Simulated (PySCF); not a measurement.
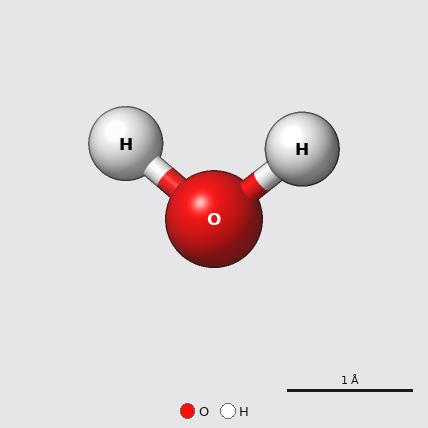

(Drawn from a calculation with PySCF.)

Ball-and-stick drawing of a structure. Every bond is drawn as one stick, whatever its order.

Describe the molecule.

It has 3 atoms: 2 hydrogen and 1 oxygen (H₂O). The point group is C2v. Coordination: 1 O bent.

Time and hardware: the PBE0-D4/def2-TZVP relaxation behind this (3 atoms in its input) needed 6 s of wall time on 4 threads of Intel Xeon at 2.5 GHz. The host was shared, so the time is rough.
